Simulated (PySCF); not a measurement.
# Run report: CH$_{5}$B, geometry relaxation

The run: geometry relaxation of CH$_{5}$B, SMILES BC. Method and program: PBE0-D3(BJ)/def2-TZVP geometry optimisation, gas phase (PySCF 2.14.0).

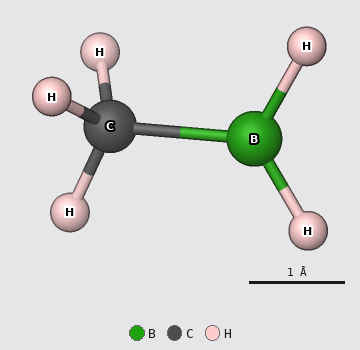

*The structure as given in the input (ball-and-stick view, seen at a tilt).*

Bond lengths as drawn: B–C 1.59 Å, B–H 1.13 to 1.20 Å and C–H 1.08 Å.

## The input
```
{"job": {"xc": "PBE0", "basis": "def2-TZVP", "d3": "d3bj", "grid": 2, "shake": 0.01, "kind": "geom"}, "charge": 0, "multiplicity": 1}
B      0.915510     0.071220     0.004110
C     -0.663190    -0.107230    -0.013980
H      1.608280    -0.809490    -0.123570
H      1.363200     1.178210     0.124350
H     -1.095160     0.267290     0.904010
H     -0.993370    -1.124400    -0.143740
H     -1.101310     0.495300    -0.801110
```

The first line tells a small driver script what to run in PySCF; the rest is the geometry in Å.

Hardware: 1 CPU thread, shared host.

Launched with:
```bash
OMP_NUM_THREADS=1 python <driver script> task.json out
```

## What the program printed
```
step   0  E = -65.86517893  max force = 0.040237
step   1  E = -65.86643980  max force = 0.016934
step   2  E = -65.86811140  max force = 0.005481
step   3  E = -65.86852442  max force = 0.002627
step   4  E = -65.86871622  max force = 0.000898
step   5  E = -65.86872511  max force = 0.000377
optimisation converged
```

## Trajectory as extended XYZ (Å, eV, eV/Å), 6 frames, from step=0 to step=5
```
7
Properties=species:S:1:pos:R:3:forces:R:3 step=0 energy=-1792.28281
B     0.9155    0.0712    0.0041   -2.0691   1.5037   0.0810
C    -0.6632   -0.1072   -0.0140    1.1880  -0.1168  -0.0258
H     1.6083   -0.8095   -0.1236    1.2445  -1.4610  -0.1643
H     1.3632    1.1782    0.1244    0.0505  -0.0606   0.0390
H    -1.0952    0.2673    0.9040   -0.1603   0.2769   0.4457
H    -0.9934   -1.1244   -0.1437   -0.1337  -0.4610  -0.0750
H    -1.1013    0.4953   -0.8011   -0.1198   0.3189  -0.3007
7
Properties=species:S:1:pos:R:3:forces:R:3 step=1 energy=-1792.31712
B     0.6738    0.0945   -0.5694    0.8708  -0.1110   0.5585
C    -0.4920   -0.1196    0.4234   -0.5115  -0.0517  -0.4338
H     1.4424   -0.8027   -0.8353   -0.2773   0.1657  -0.1822
H     0.9162    1.1880   -1.0047   -0.1350  -0.0771  -0.0742
H    -0.3926    0.3850    1.3899    0.2427   0.0856  -0.0744
H    -0.7696   -1.1587    0.6026    0.0887  -0.0203   0.0822
H    -1.3431    0.3854   -0.0490   -0.2783   0.0088   0.1239
7
Properties=species:S:1:pos:R:3:forces:R:3 step=2 energy=-1792.36261
B     0.7089    0.0848   -0.5298    0.0462   0.0619  -0.1023
C    -0.5086   -0.1193    0.4115   -0.2391  -0.1150  -0.2818
H     1.4542   -0.7924   -0.8771   -0.1050  -0.0054   0.1241
H     0.9114    1.1737   -0.9882    0.0523   0.0556   0.0634
H    -0.3783    0.4010    1.3658    0.1381   0.0625   0.0460
H    -0.7739   -1.1569    0.6179    0.0449   0.0010   0.0772
H    -1.3786    0.3810   -0.0423    0.0626  -0.0607   0.0734
7
Properties=species:S:1:pos:R:3:forces:R:3 step=3 energy=-1792.37384
B     0.7080    0.1023   -0.5323   -0.1268  -0.0993  -0.0953
C    -0.5175   -0.1233    0.3931   -0.1351   0.0402  -0.1241
H     1.4210   -0.8044   -0.8518    0.0955   0.0184   0.0120
H     0.9387    1.1917   -0.9783    0.0277   0.0057   0.0847
H    -0.3534    0.4039    1.3413    0.0418   0.0453   0.0514
H    -0.7566   -1.1633    0.6193    0.0391   0.0213   0.0139
H    -1.4052    0.3649   -0.0338    0.0579  -0.0316   0.0574
7
Properties=species:S:1:pos:R:3:forces:R:3 step=4 energy=-1792.37906
B     0.6983    0.0928   -0.5434   -0.0462   0.0327   0.0288
C    -0.5286   -0.1253    0.3808   -0.0029  -0.0205  -0.0260
H     1.4322   -0.7997   -0.8520    0.0418  -0.0341  -0.0100
H     0.9456    1.1926   -0.9519   -0.0030   0.0054  -0.0037
H    -0.3321    0.4137    1.3198    0.0100   0.0103  -0.0030
H    -0.7564   -1.1619    0.6296   -0.0111   0.0040  -0.0007
H    -1.4239    0.3597   -0.0253    0.0114   0.0022   0.0146
7
Properties=species:S:1:pos:R:3:forces:R:3 step=5 energy=-1792.37931
B     0.6973    0.0919   -0.5436   -0.0095   0.0149   0.0099
C    -0.5297   -0.1265    0.3793    0.0019  -0.0194  -0.0113
H     1.4363   -0.7992   -0.8510    0.0124  -0.0080   0.0024
H     0.9433    1.1929   -0.9504   -0.0042  -0.0010  -0.0063
H    -0.3280    0.4140    1.3165    0.0061   0.0021   0.0012
H    -0.7597   -1.1621    0.6303   -0.0058   0.0029  -0.0013
H    -1.4245    0.3608   -0.0235   -0.0009   0.0085   0.0055
```

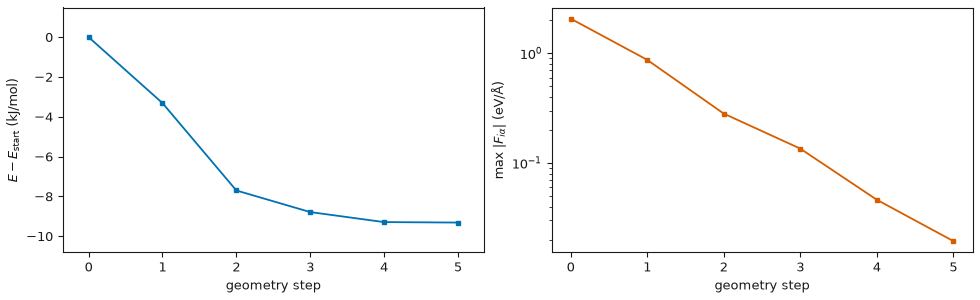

*Progress of the relaxation, step by step (steps are counted from 0).*

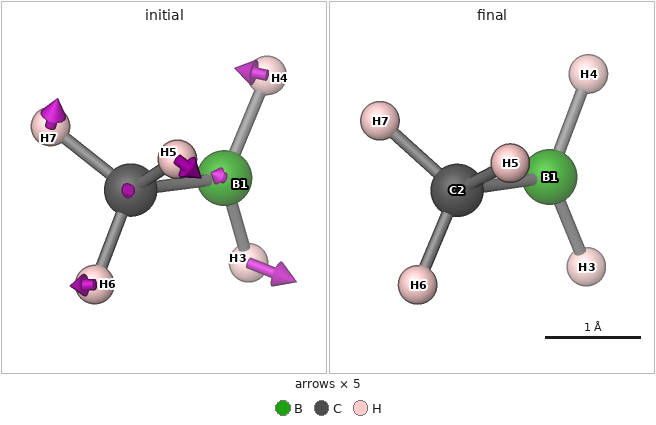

*Before (left) and after (right) the relaxation, at one scale (ball-and-stick view, seen at a tilt). The pink arrows give the displacements, magnified 5 times.*

The energy falls by 9.31 kJ/mol in 5 geometry steps. Largest force component: 2.1 eV/Å at the start, 0.019 eV/Å at the end. The atom that moves furthest after the best rigid fit is H3 (0.12 Å). Largest moves by element: H 0.12 Å, B 0.04 Å, C 0.03 Å. Among the contacts that change: B1–H3 1.128 → 1.198 Å, B1–C2 1.589 → 1.551 Å, C2–H5 1.081 → 1.101 Å, C2–H6 1.077 → 1.090 Å. Among the angles that change: B1–C2–H5 110.4° → 107.0°, H3–B1–H4 120.2° → 118.0°. (Atoms are counted from 1 in the order of the input.)

## Key numbers

| quantity | value |
| --- | --- |
| outcome | converged |
| total energy | −65.868725 hartree |
| dipole moment | 0.71 D |
| point group | C1 |
| wall time | 12 s |
| peak memory | 0.41 GiB |

Hardware used: one thread of Intel Xeon Platinum 8488C. The machine was shared with other jobs.
